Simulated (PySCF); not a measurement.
# C3H8O2Si: core binding energies at several levels of theory, part 2 of 4

PySCF 2.14.0. Atoms count from 0.

## 5. Core holes by ΔSCF: PBE0, X2C

What the job is given:

```
{"job": {"kind": "xps", "xc": "PBE0"}, "charge": 0, "multiplicity": 1}
Si     2.304485     0.075474     0.411883
O      0.805352     0.166401    -0.318513
C     -0.388831     0.340337     0.374351
C     -1.153662    -0.915485     0.822610
O     -2.325525    -0.486365     0.138912
C     -1.620368     0.572602    -0.502393
H      3.306296     0.034411    -0.685002
H      2.522120     1.273092     1.282545
H      2.420110    -1.153210     1.257717
H     -0.282638     1.090532     1.180218
H     -1.320447    -1.056132     1.904326
H     -0.720974    -1.840279     0.396563
H     -1.403874     0.365289    -1.566395
H     -2.137174     1.542872    -0.414183
```

Method: delta-SCF UKS PBE0, pcX-2 on the ionised atom, pcseg-1 elsewhere, spin-free X2C.

Log:

```text
ground state, core basis on atom 0 (Si), 170 functions
  cycle   1  E = -559.23295727  |g| = 7.38e-01
  cycle   2  E = -559.07586911  |g| = 1.18e+00
  cycle   3  E = -559.33409367  |g| = 6.30e-02
  cycle   4  E = -559.33460684  |g| = 3.92e-02
  cycle   5  E = -559.33491095  |g| = 1.01e-02
  cycle   6  E = -559.33492593  |g| = 3.18e-03
  cycle   7  E = -559.33492926  |g| = 3.18e-04
  E(ground) = -559.33504997 Eh
hole in Si 1s of atom 0
  cycle   1  E = -490.45198435  |g| = 4.38e+00
  cycle   2  E = -489.18291508  |g| = 2.37e+00
  cycle   3  E = -486.91426775  |g| = 2.54e+00
  cycle   4  E = -491.39435699  |g| = 4.96e-01
  cycle   5  E = -491.47304186  |g| = 3.27e-01
  cycle   6  E = -491.51315459  |g| = 1.04e-01
  cycle   7  E = -491.51789124  |g| = 3.50e-02
  cycle   8  E = -491.51838519  |g| = 1.64e-02
  cycle   9  E = -491.51849064  |g| = 4.61e-03
  cycle  10  E = -491.51849985  |g| = 8.31e-04
  cycle  11  E = -491.51849979  |g| = 2.99e-04
  E(ion) = -491.51858844 Eh   <S^2> = 0.7519   hole on atom = 1.000   binding energy = 1845.380 eV
hole in Si 2p of atom 0
  cycle   1  E = -555.06411059  |g| = 1.22e+00
  cycle   2  E = -553.58782515  |g| = 1.61e+00
  cycle   3  E = -555.01429830  |g| = 9.15e-01
  cycle   4  E = -555.34473011  |g| = 2.29e-01
  cycle   5  E = -555.37344599  |g| = 1.47e-01
  cycle   6  E = -555.38104895  |g| = 4.28e-02
  cycle   7  E = -555.38174592  |g| = 1.44e-02
  cycle   8  E = -555.38181725  |g| = 4.76e-03
  cycle   9  E = -555.38182797  |g| = 5.44e-04
  cycle  10  E = -555.38182696  |g| = 2.13e-04
  E(ion) = -555.38192709 Eh   <S^2> = 0.7526   hole on atom = 1.002   binding energy = 107.570 eV
  2p3/2 = 107.329 eV   2p1/2 = 107.947 eV
ground state, core basis on atom 1 (O), 159 functions
  cycle   1  E = -559.29534739  |g| = 9.16e-02
  cycle   2  E = -559.29521494  |g| = 4.04e-02
  cycle   3  E = -559.29517804  |g| = 4.41e-02
  cycle   4  E = -559.29551763  |g| = 2.67e-03
  cycle   5  E = -559.29551854  |g| = 4.98e-04
  E(ground) = -559.29536538 Eh
hole in O 1s of atom 1
  cycle   1  E = -538.70986647  |g| = 2.24e+00
  cycle   2  E = -538.33348401  |g| = 2.15e+00
  cycle   3  E = -539.49200046  |g| = 3.66e-01
  cycle   4  E = -539.52199729  |g| = 2.03e-01
  cycle   5  E = -539.53813868  |g| = 4.63e-02
  cycle   6  E = -539.53880425  |g| = 1.43e-02
  cycle   7  E = -539.53889360  |g| = 1.97e-03
  cycle   8  E = -539.53889530  |g| = 6.43e-04
  cycle   9  E = -539.53889619  |g| = 2.73e-04
  E(ion) = -539.53870642 Eh   <S^2> = 0.7583   hole on atom = 1.000   binding energy = 537.606 eV
ground state, core basis on atom 2 (C), 159 functions
  cycle   1  E = -559.26705432  |g| = 8.78e-02
  cycle   2  E = -559.26589664  |g| = 1.04e-01
  cycle   3  E = -559.26777193  |g| = 2.00e-02
  cycle   4  E = -559.26784075  |g| = 5.39e-03
  cycle   5  E = -559.26784677  |g| = 5.51e-04
  cycle   6  E = -559.26784408  |g| = 2.04e-04
  E(ground) = -559.26754857 Eh
hole in C 1s of atom 2
  cycle   1  E = -547.97798145  |g| = 1.52e+00
  cycle   2  E = -547.23251196  |g| = 1.92e+00
  cycle   3  E = -548.49620213  |g| = 3.12e-01
  cycle   4  E = -548.52919652  |g| = 1.29e-01
  cycle   5  E = -548.53452679  |g| = 4.75e-02
  cycle   6  E = -548.53539082  |g| = 6.51e-03
  cycle   7  E = -548.53541588  |g| = 2.66e-03
  cycle   8  E = -548.53542196  |g| = 1.13e-03
  cycle   9  E = -548.53542370  |g| = 4.51e-04
  E(ion) = -548.53509355 Eh   <S^2> = 0.7656   hole on atom = 1.000   binding energy = 292.045 eV
ground state, core basis on atom 3 (C), 159 functions
  cycle   1  E = -559.26746076  |g| = 6.11e-02
  cycle   2  E = -559.26744031  |g| = 2.48e-02
  cycle   3  E = -559.26749260  |g| = 1.95e-02
  cycle   4  E = -559.26757303  |g| = 2.67e-03
  cycle   5  E = -559.26757363  |g| = 4.17e-04
  E(ground) = -559.26729065 Eh
hole in C 1s of atom 3
  cycle   1  E = -547.99770387  |g| = 1.51e+00
  cycle   2  E = -547.35224178  |g| = 1.85e+00
  cycle   3  E = -548.49688210  |g| = 3.80e-01
  cycle   4  E = -548.53220291  |g| = 2.30e-01
  cycle   5  E = -548.55129318  |g| = 3.37e-02
  cycle   6  E = -548.55173745  |g| = 9.69e-03
  cycle   7  E = -548.55178089  |g| = 4.09e-03
  cycle   8  E = -548.55179332  |g| = 1.99e-03
  cycle   9  E = -548.55179689  |g| = 9.86e-04
  cycle  10  E = -548.55179865  |g| = 1.90e-04
  E(ion) = -548.55149328 Eh   <S^2> = 0.7672   hole on atom = 1.000   binding energy = 291.592 eV
ground state, core basis on atom 4 (O), 159 functions
  cycle   1  E = -559.29431593  |g| = 9.16e-02
  cycle   2  E = -559.29416885  |g| = 4.13e-02
  cycle   3  E = -559.29417056  |g| = 4.21e-02
  cycle   4  E = -559.29446835  |g| = 2.99e-03
  cycle   5  E = -559.29447036  |g| = 4.49e-04
  E(ground) = -559.29438979 Eh
hole in O 1s of atom 4
  cycle   1  E = -538.72111006  |g| = 2.23e+00
  cycle   2  E = -538.37425483  |g| = 2.15e+00
  cycle   3  E = -539.50310115  |g| = 3.50e-01
  cycle   4  E = -539.53257404  |g| = 1.38e-01
  cycle   5  E = -539.53933036  |g| = 4.78e-02
  cycle   6  E = -539.54011869  |g| = 9.30e-03
  cycle   7  E = -539.54015739  |g| = 2.54e-03
  cycle   8  E = -539.54016087  |g| = 6.60e-04
  cycle   9  E = -539.54016119  |g| = 2.99e-04
  E(ion) = -539.54011101 Eh   <S^2> = 0.7594   hole on atom = 1.000   binding energy = 537.541 eV
```

It took 43 s on 1 thread of Arm Neoverse V2, shared host; peak memory 0.65 GiB.

The holes in one table. −ε is the ground-state orbital energy:

```tsv
hole	stands for	environment	ΔSCF (eV; 2p as the shell's mean)	−ε (eV)	⟨S²⟩
Si1s on Si0	Si0	silicon bonded to O, 3 H	1845.38	1807.4	0.752
Si2p on Si0	Si0	silicon bonded to O, 3 H	107.54	100.2	0.753
O1s on O1	O1	oxygen bonded to C, Si	537.61	523.3	0.758
C1s on C2	C2	sp3 CH bonded to O	292.04	280.2	0.766
C1s on C3	C3, C5	sp3 CH2 bonded to O	291.59	279.7	0.767
O1s on O4	O4	ether oxygen	537.54	523.0	0.759
```

Each hole run stands for the others of its class of like atoms.

With the spin-orbit splitting: Si0 2p3/2 107.33, 2p1/2 107.95 eV. The table gives each 2p level as the mean over the whole 2p shell (two parts 2p3/2, one part 2p1/2), which differs a little from the single hole in the log.

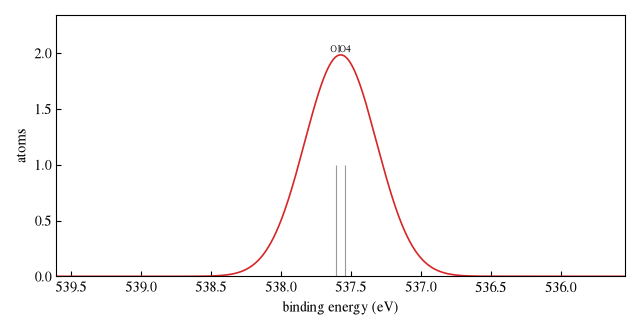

The O1s photoelectron lines, weighted by the number of atoms. Lines are broadened to a width of 0.60 eV (Gaussian).

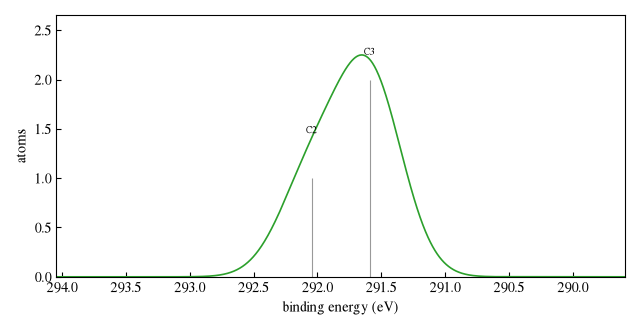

The C1s photoelectron lines, weighted by the number of atoms. Lines are broadened to a width of 0.60 eV (Gaussian).

## 6. X-ray photoelectron lines: PBE, X2C

Same as in step 5 but for these lines:

```diff
@@ -1,2 +1,2 @@
-{"job": {"kind": "xps", "xc": "PBE0"}, "charge": 0, "multiplicity": 1}
+{"job": {"kind": "xps", "xc": "PBE"}, "charge": 0, "multiplicity": 1}
 Si     2.304485     0.075474     0.411883
```

Level: delta-SCF UKS PBE, pcX-2 on the ionised atom, pcseg-1 elsewhere, spin-free X2C.

Log:

```text
ground state, core basis on atom 0 (Si), 170 functions
  cycle   1  E = -559.16320859  |g| = 8.30e-01
  cycle   2  E = -558.60461934  |g| = 1.86e+00
  cycle   3  E = -559.29073515  |g| = 1.53e-01
  cycle   4  E = -559.29367208  |g| = 1.12e-01
  cycle   5  E = -559.29615572  |g| = 2.77e-02
  cycle   6  E = -559.29627259  |g| = 1.22e-02
  cycle   7  E = -559.29630385  |g| = 9.33e-04
  cycle   8  E = -559.29630515  |g| = 2.48e-04
  E(ground) = -559.29650080 Eh
hole in Si 1s of atom 0
  cycle   1  E = -490.44740186  |g| = 4.41e+00
  cycle   2  E = -487.85766981  |g| = 3.09e+00
  cycle   3  E = -479.50841406  |g| = 3.78e+00
  cycle   4  E = -491.24726169  |g| = 7.37e-01
  cycle   5  E = -491.33836854  |g| = 6.71e-01
  cycle   6  E = -491.50360344  |g| = 2.16e-01
  cycle   7  E = -491.52358031  |g| = 4.43e-02
  cycle   8  E = -491.52371760  |g| = 4.18e-02
  cycle   9  E = -491.52439985  |g| = 7.08e-03
  cycle  10  E = -491.52442440  |g| = 1.27e-03
  cycle  11  E = -491.52442527  |g| = 6.05e-04
  cycle  12  E = -491.52442483  |g| = 7.03e-05
  E(ion) = -491.52457193 Eh   <S^2> = 0.7515   hole on atom = 1.000   binding energy = 1844.168 eV
hole in Si 2p of atom 0
  cycle   1  E = -555.03501424  |g| = 1.23e+00
  cycle   2  E = -552.90430102  |g| = 1.97e+00
  cycle   3  E = -554.84933312  |g| = 1.08e+00
  cycle   4  E = -555.31916448  |g| = 2.21e-01
  cycle   5  E = -555.33506804  |g| = 2.34e-01
  cycle   6  E = -555.35435019  |g| = 7.60e-02
  cycle   7  E = -555.35644874  |g| = 2.91e-02
  cycle   8  E = -555.35676576  |g| = 7.68e-03
  cycle   9  E = -555.35679438  |g| = 9.47e-04
  cycle  10  E = -555.35679499  |g| = 2.39e-04
  E(ion) = -555.35695543 Eh   <S^2> = 0.7519   hole on atom = 1.002   binding energy = 107.200 eV
  2p3/2 = 106.948 eV   2p1/2 = 107.574 eV
ground state, core basis on atom 1 (O), 159 functions
  cycle   1  E = -559.25524878  |g| = 1.15e-01
  cycle   2  E = -559.25457255  |g| = 7.05e-02
  cycle   3  E = -559.25415499  |g| = 8.78e-02
  cycle   4  E = -559.25552249  |g| = 7.54e-03
  cycle   5  E = -559.25554035  |g| = 1.16e-03
  cycle   6  E = -559.25554090  |g| = 3.61e-04
  E(ground) = -559.25534730 Eh
hole in O 1s of atom 1
  cycle   1  E = -538.67805601  |g| = 2.26e+00
  cycle   2  E = -535.83729483  |g| = 3.11e+00
  cycle   3  E = -538.75969641  |g| = 1.31e+00
  cycle   4  E = -539.42532404  |g| = 4.94e-01
  cycle   5  E = -539.48681478  |g| = 2.35e-01
  cycle   6  E = -539.50652149  |g| = 7.71e-02
  cycle   7  E = -539.50896290  |g| = 6.47e-03
  cycle   8  E = -539.50898201  |g| = 1.49e-03
  cycle   9  E = -539.50898236  |g| = 3.04e-04
  E(ion) = -539.50874762 Eh   <S^2> = 0.7567   hole on atom = 1.000   binding energy = 537.332 eV
ground state, core basis on atom 2 (C), 159 functions
  cycle   1  E = -559.22701962  |g| = 1.01e-01
  cycle   2  E = -559.22380293  |g| = 1.51e-01
  cycle   3  E = -559.22766897  |g| = 3.71e-02
  cycle   4  E = -559.22788970  |g| = 1.39e-02
  cycle   5  E = -559.22793400  |g| = 1.49e-03
  cycle   6  E = -559.22793385  |g| = 6.61e-04
  cycle   7  E = -559.22793445  |g| = 1.02e-04
  E(ground) = -559.22756520 Eh
hole in C 1s of atom 2
  cycle   1  E = -547.95255754  |g| = 1.53e+00
  cycle   2  E = -545.18747576  |g| = 2.88e+00
  cycle   3  E = -548.27281038  |g| = 7.63e-01
  cycle   4  E = -548.37655365  |g| = 6.02e-01
  cycle   5  E = -548.50728470  |g| = 1.02e-01
  cycle   6  E = -548.51110635  |g| = 3.12e-02
  cycle   7  E = -548.51149603  |g| = 1.09e-02
  cycle   8  E = -548.51153593  |g| = 4.59e-03
  cycle   9  E = -548.51154472  |g| = 9.18e-04
  cycle  10  E = -548.51154556  |g| = 2.89e-04
  E(ion) = -548.51112656 Eh   <S^2> = 0.7625   hole on atom = 1.000   binding energy = 291.609 eV
ground state, core basis on atom 3 (C), 159 functions
  cycle   1  E = -559.22784403  |g| = 7.57e-02
  cycle   2  E = -559.22760171  |g| = 4.29e-02
  cycle   3  E = -559.22762220  |g| = 4.27e-02
  cycle   4  E = -559.22798010  |g| = 8.34e-03
  cycle   5  E = -559.22799457  |g| = 1.04e-03
  cycle   6  E = -559.22799422  |g| = 1.84e-04
  E(ground) = -559.22764343 Eh
hole in C 1s of atom 3
  cycle   1  E = -547.97251457  |g| = 1.52e+00
  cycle   2  E = -544.22018101  |g| = 2.88e+00
  cycle   3  E = -545.64268179  |g| = 1.79e+00
  cycle   4  E = -548.32068764  |g| = 7.30e-01
  cycle   5  E = -548.49452174  |g| = 2.50e-01
  cycle   6  E = -548.51096579  |g| = 2.09e-01
  cycle   7  E = -548.52663514  |g| = 6.15e-02
  cycle   8  E = -548.52781331  |g| = 2.62e-02
  cycle   9  E = -548.52812907  |g| = 6.66e-03
  cycle  10  E = -548.52815019  |g| = 1.62e-03
  cycle  11  E = -548.52815238  |g| = 2.52e-04
  E(ion) = -548.52776933 Eh   <S^2> = 0.7635   hole on atom = 1.000   binding energy = 291.158 eV
ground state, core basis on atom 4 (O), 159 functions
  cycle   1  E = -559.25449800  |g| = 1.14e-01
  cycle   2  E = -559.25394191  |g| = 6.47e-02
  cycle   3  E = -559.25351792  |g| = 8.22e-02
  cycle   4  E = -559.25466999  |g| = 6.35e-03
  cycle   5  E = -559.25467885  |g| = 1.09e-03
  cycle   6  E = -559.25467926  |g| = 4.31e-04
  E(ground) = -559.25458417 Eh
hole in O 1s of atom 4
  cycle   1  E = -538.68906552  |g| = 2.25e+00
  cycle   2  E = -532.61503566  |g| = 3.54e+00
  cycle   3  E = -536.00958031  |g| = 1.99e+00
  cycle   4  E = -539.45431992  |g| = 3.34e-01
  cycle   5  E = -539.46463419  |g| = 3.25e-01
  cycle   6  E = -539.50539350  |g| = 9.22e-02
  cycle   7  E = -539.50843708  |g| = 2.67e-02
  cycle   8  E = -539.50870264  |g| = 9.27e-03
  cycle   9  E = -539.50874183  |g| = 2.04e-03
  cycle  10  E = -539.50874371  |g| = 5.15e-04
  cycle  11  E = -539.50874377  |g| = 1.58e-04
  E(ion) = -539.50870191 Eh   <S^2> = 0.7575   hole on atom = 1.000   binding energy = 537.313 eV
```

Wall time 24 s (1 thread of Arm Neoverse V2, shared host); peak memory 0.58 GiB.

The holes in one table. −ε is the ground-state orbital energy:

```tsv
hole	stands for	environment	ΔSCF (eV; 2p as the shell's mean)	−ε (eV)	⟨S²⟩
Si1s on Si0	Si0	silicon bonded to O, 3 H	1844.17	1784.2	0.751
Si2p on Si0	Si0	silicon bonded to O, 3 H	107.16	94.7	0.752
O1s on O1	O1	oxygen bonded to C, Si	537.33	510.9	0.757
C1s on C2	C2	sp3 CH bonded to O	291.61	270.9	0.762
C1s on C3	C3, C5	sp3 CH2 bonded to O	291.16	270.4	0.763
O1s on O4	O4	ether oxygen	537.31	510.6	0.758
```

Each hole run stands for the others of its class of like atoms.

With the spin-orbit splitting: Si0 2p3/2 106.95, 2p1/2 107.57 eV. The table gives each 2p level as the mean over the whole 2p shell (two parts 2p3/2, one part 2p1/2), which differs a little from the single hole in the log.

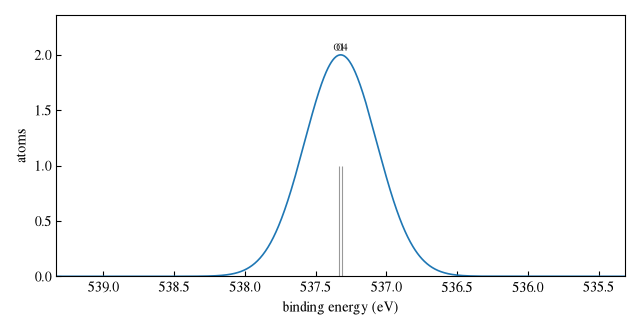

The O1s photoelectron lines, weighted by the number of atoms. Lines are broadened to a width of 0.60 eV (Gaussian).

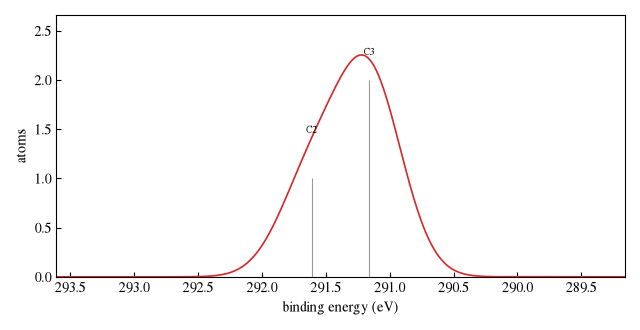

The C1s photoelectron lines, weighted by the number of atoms. Lines are broadened to a width of 0.60 eV (Gaussian).

## 7. X-ray photoelectron lines: HF, X2C

Same as in step 6 but for these lines:

```diff
@@ -1,2 +1,2 @@
-{"job": {"kind": "xps", "xc": "PBE"}, "charge": 0, "multiplicity": 1}
+{"job": {"kind": "xps", "xc": "HF"}, "charge": 0, "multiplicity": 1}
 Si     2.304485     0.075474     0.411883
```

Level: delta-SCF UKS HF, pcX-2 on the ionised atom, pcseg-1 elsewhere, spin-free X2C.

Log:

```text
ground state, core basis on atom 0 (Si), 170 functions
  cycle   1  E = -557.44430518  |g| = 7.51e-01
  cycle   2  E = -557.54646964  |g| = 4.46e-01
  cycle   3  E = -557.58435730  |g| = 7.25e-02
  cycle   4  E = -557.58600132  |g| = 1.58e-02
  cycle   5  E = -557.58607968  |g| = 4.07e-03
  cycle   6  E = -557.58608574  |g| = 1.10e-03
  cycle   7  E = -557.58608634  |g| = 3.84e-04
  E(ground) = -557.58608634 Eh
hole in Si 1s of atom 0
  cycle   1  E = -488.61360226  |g| = 4.31e+00
  cycle   2  E = -489.55970903  |g| = 9.91e-01
  cycle   3  E = -489.64758565  |g| = 9.65e-02
  cycle   4  E = -489.64975582  |g| = 4.20e-02
  cycle   5  E = -489.65043401  |g| = 7.51e-03
  cycle   6  E = -489.65048274  |g| = 3.33e-03
  cycle   7  E = -489.65049891  |g| = 1.77e-03
  cycle   8  E = -489.65050603  |g| = 8.32e-04
  cycle   9  E = -489.65050776  |g| = 3.69e-04
  E(ion) = -489.65050776 Eh   <S^2> = 0.7544   hole on atom = 1.000   binding energy = 1848.621 eV
hole in Si 2p of atom 0
  cycle   1  E = -553.32853656  |g| = 1.20e+00
  cycle   2  E = -553.61283472  |g| = 3.80e-01
  cycle   3  E = -553.63603541  |g| = 4.17e-02
  cycle   4  E = -553.63666662  |g| = 2.26e-02
  cycle   5  E = -553.63691588  |g| = 6.92e-03
  cycle   6  E = -553.63698084  |g| = 3.82e-03
  cycle   7  E = -553.63700829  |g| = 1.86e-03
  cycle   8  E = -553.63701598  |g| = 7.70e-04
  cycle   9  E = -553.63701722  |g| = 3.10e-04
  E(ion) = -553.63701722 Eh   <S^2> = 0.7581   hole on atom = 1.002   binding energy = 107.460 eV
  2p3/2 = 107.253 eV   2p1/2 = 107.847 eV
ground state, core basis on atom 1 (O), 159 functions
  cycle   1  E = -557.54788671  |g| = 3.81e-02
  cycle   2  E = -557.54803505  |g| = 9.02e-03
  cycle   3  E = -557.54804761  |g| = 5.07e-03
  cycle   4  E = -557.54805213  |g| = 5.74e-04
  cycle   5  E = -557.54805229  |g| = 2.17e-04
  E(ground) = -557.54805229 Eh
hole in O 1s of atom 1
  cycle   1  E = -536.96912917  |g| = 2.21e+00
  cycle   2  E = -537.48853842  |g| = 1.18e+00
  cycle   3  E = -537.78892962  |g| = 1.09e-01
  cycle   4  E = -537.79235459  |g| = 2.31e-02
  cycle   5  E = -537.79269544  |g| = 1.30e-02
  cycle   6  E = -537.79284504  |g| = 5.21e-03
  cycle   7  E = -537.79287325  |g| = 1.82e-03
  cycle   8  E = -537.79287631  |g| = 5.76e-04
  cycle   9  E = -537.79287669  |g| = 1.92e-04
  E(ion) = -537.79287669 Eh   <S^2> = 0.7685   hole on atom = 1.000   binding energy = 537.566 eV
ground state, core basis on atom 2 (C), 159 functions
  cycle   1  E = -557.51838342  |g| = 5.33e-02
  cycle   2  E = -557.51869373  |g| = 3.11e-02
  cycle   3  E = -557.51886212  |g| = 4.17e-03
  cycle   4  E = -557.51886655  |g| = 7.22e-04
  cycle   5  E = -557.51886678  |g| = 3.15e-04
  E(ground) = -557.51886678 Eh
hole in C 1s of atom 2
  cycle   1  E = -546.21385283  |g| = 1.50e+00
  cycle   2  E = -546.53136875  |g| = 8.53e-01
  cycle   3  E = -546.76406141  |g| = 1.36e-01
  cycle   4  E = -546.77150705  |g| = 3.83e-02
  cycle   5  E = -546.77238544  |g| = 1.95e-02
  cycle   6  E = -546.77295922  |g| = 1.19e-02
  cycle   7  E = -546.77336731  |g| = 4.75e-03
  cycle   8  E = -546.77343234  |g| = 1.54e-03
  cycle   9  E = -546.77343666  |g| = 6.43e-04
  cycle  10  E = -546.77343732  |g| = 3.51e-04
  E(ion) = -546.77343732 Eh   <S^2> = 0.7986   hole on atom = 1.000   binding energy = 292.398 eV
ground state, core basis on atom 3 (C), 159 functions
  cycle   1  E = -557.51728766  |g| = 3.18e-02
  cycle   2  E = -557.51742725  |g| = 6.80e-03
  cycle   3  E = -557.51743757  |g| = 3.02e-03
  cycle   4  E = -557.51743977  |g| = 6.29e-04
  cycle   5  E = -557.51743992  |g| = 2.82e-04
  E(ground) = -557.51743992 Eh
hole in C 1s of atom 3
  cycle   1  E = -546.23000512  |g| = 1.49e+00
  cycle   2  E = -546.55927386  |g| = 8.31e-01
  cycle   3  E = -546.77630892  |g| = 1.39e-01
  cycle   4  E = -546.78381760  |g| = 4.46e-02
  cycle   5  E = -546.78491272  |g| = 2.02e-02
  cycle   6  E = -546.78562753  |g| = 1.30e-02
  cycle   7  E = -546.78617441  |g| = 6.06e-03
  cycle   8  E = -546.78629411  |g| = 2.84e-03
  cycle   9  E = -546.78631297  |g| = 1.50e-03
  cycle  10  E = -546.78631810  |g| = 8.12e-04
  cycle  11  E = -546.78631955  |g| = 3.60e-04
  E(ion) = -546.78631955 Eh   <S^2> = 0.8092   hole on atom = 1.000   binding energy = 292.009 eV
ground state, core basis on atom 4 (O), 159 functions
  cycle   1  E = -557.54618007  |g| = 3.76e-02
  cycle   2  E = -557.54630650  |g| = 8.51e-03
  cycle   3  E = -557.54631761  |g| = 4.70e-03
  cycle   4  E = -557.54632142  |g| = 5.70e-04
  cycle   5  E = -557.54632156  |g| = 2.25e-04
  E(ground) = -557.54632156 Eh
hole in O 1s of atom 4
  cycle   1  E = -536.97970632  |g| = 2.20e+00
  cycle   2  E = -537.48352438  |g| = 1.20e+00
  cycle   3  E = -537.79522459  |g| = 1.16e-01
  cycle   4  E = -537.79922764  |g| = 2.53e-02
  cycle   5  E = -537.79966069  |g| = 1.41e-02
  cycle   6  E = -537.79987634  |g| = 6.16e-03
  cycle   7  E = -537.79992969  |g| = 2.51e-03
  cycle   8  E = -537.79993616  |g| = 9.19e-04
  cycle   9  E = -537.79993724  |g| = 2.80e-04
  E(ion) = -537.79993724 Eh   <S^2> = 0.7721   hole on atom = 1.000   binding energy = 537.326 eV
```

Run time: 28 s. Hardware: 1 thread of Arm Neoverse V2, shared host; peak memory 0.53 GiB.

Binding energies by hole, beside the orbital energy of the ground state; the difference holds orbital relaxation and, for a density functional, its self-interaction error:

```tsv
hole	stands for	environment	ΔSCF (eV; 2p as the shell's mean)	−ε (eV)	⟨S²⟩
Si1s on Si0	Si0	silicon bonded to O, 3 H	1848.62	1876.8	0.754
Si2p on Si0	Si0	silicon bonded to O, 3 H	107.45	115.8	0.758
O1s on O1	O1	oxygen bonded to C, Si	537.57	560.0	0.769
C1s on C2	C2	sp3 CH bonded to O	292.40	307.6	0.799
C1s on C3	C3, C5	sp3 CH2 bonded to O	292.01	307.1	0.809
O1s on O4	O4	ether oxygen	537.33	559.6	0.772
```

Each hole run stands for the others of its class of like atoms.

With the spin-orbit splitting: Si0 2p3/2 107.25, 2p1/2 107.85 eV. The table gives each 2p level as the mean over the whole 2p shell (two parts 2p3/2, one part 2p1/2), which differs a little from the single hole in the log.

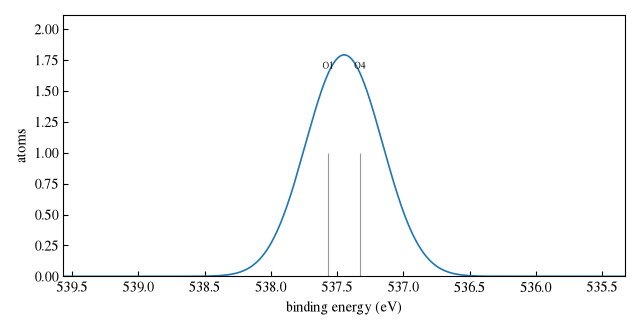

The O1s photoelectron lines, weighted by the number of atoms. Lines are broadened to a width of 0.60 eV (Gaussian).

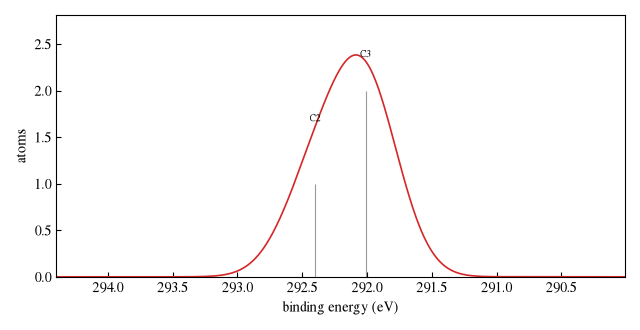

The C1s photoelectron lines, weighted by the number of atoms. Lines are broadened to a width of 0.60 eV (Gaussian).

(Part 2 of 4 ends here.)
